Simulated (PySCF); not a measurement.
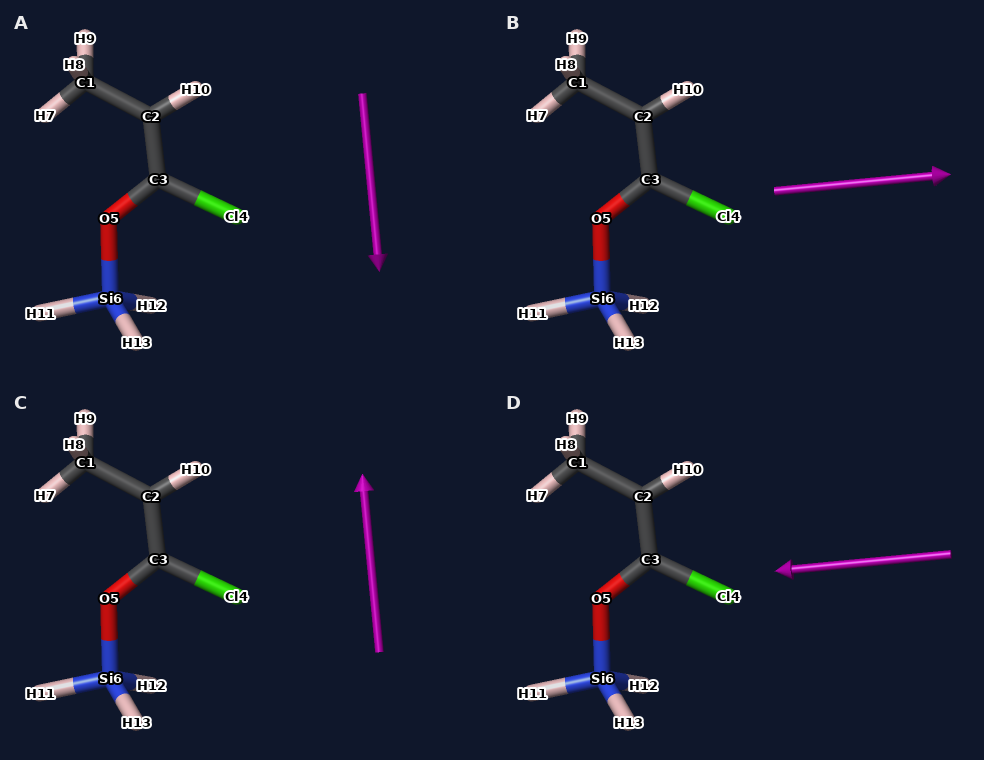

The same molecule four times, each with an arrow. Computed geometry: PBE0-D3(BJ)/def2-SVP optimisation. No frequency run is at hand to confirm it as a minimum. Method: B3LYP/cc-pVTZ, gas phase (PySCF 2.14.0).

> Which arrow points along the dipole moment, from the negative to the positive end?

D. The dipole moment is 0.71 D; it points from the side of Cl4 to the side of H11 (the outermost atoms at the two ends).

Time and hardware: the B3LYP/cc-pVTZ indirect spin-spin coupling run behind this (13 atoms in its input) took 54 s (wall time) on one thread of Arm Neoverse V1, with a peak memory of 1.1 GiB. The host was shared, so the time is rough.
